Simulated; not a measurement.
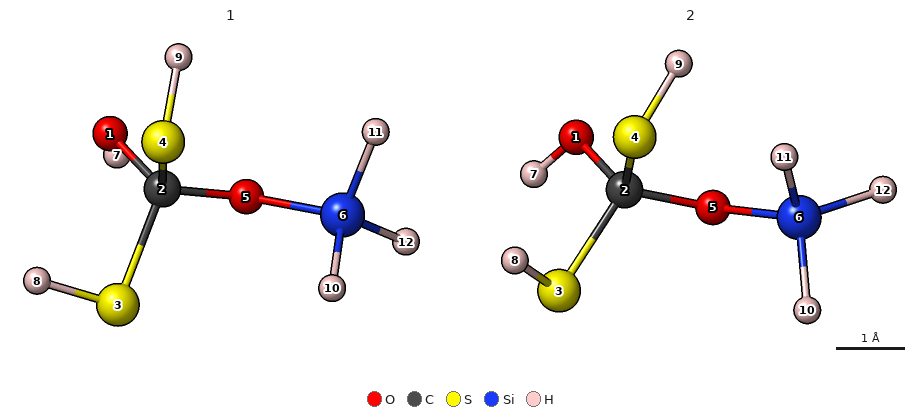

Two geometries of CH6O2S2Si, drawn at one scale. One is the start of a relaxation, the other its converged end. The picture is a ball-and-stick view, seen at a tilt.

Computed with RKS PBE0-D4/6-31G*. Settings: no spin polarisation; force threshold 0.015 eV/Å; at most 40 steps.

Question: Which geometry has the lower energy?

Answer: Structure 1 is the relaxed one. The run was meant to prepare an end point of a later path (torsion) calculation, from a guessed geometry; whether the relaxed structure still is that end point isn't judged here. The atom that moves furthest after the best rigid fit is H11 (1.03 Å). By element the largest moves are H 1.03 Å, S 0.36 Å, O 0.32 Å, C 0.21 Å, Si 0.10 Å. Some distances before and after: S4–Si6 2.923 → 3.219 Å, S3–H8 1.284 → 1.346 Å, O5–Si6 1.640 → 1.687 Å, C2–S4 1.790 → 1.834 Å. Among the angles between lasting bonds that change: S4–C2–O5 106.7° → 114.2°, S3–C2–O5 112.8° → 105.7°, O1–C2–S3 106.0° → 112.9°. Among other motions, groups turn about O1–C2 by about 55°, O5–Si6 by about 45°, C2–S3 by about 35°. The energy falls by 112.4 kJ/mol in 14 accepted moves (15 points after the start). The largest force component goes from 2.7 to 0.0066 eV/Å. The line search rejected the trial step at point 14 of the run, counted from 0. The run took 53 s on 2 threads of INTEL(R) XEON(R) PLATINUM 8581C CPU @ 2.10GHz (Emerald Rapids) (shared host), peak memory 0.31 GiB.
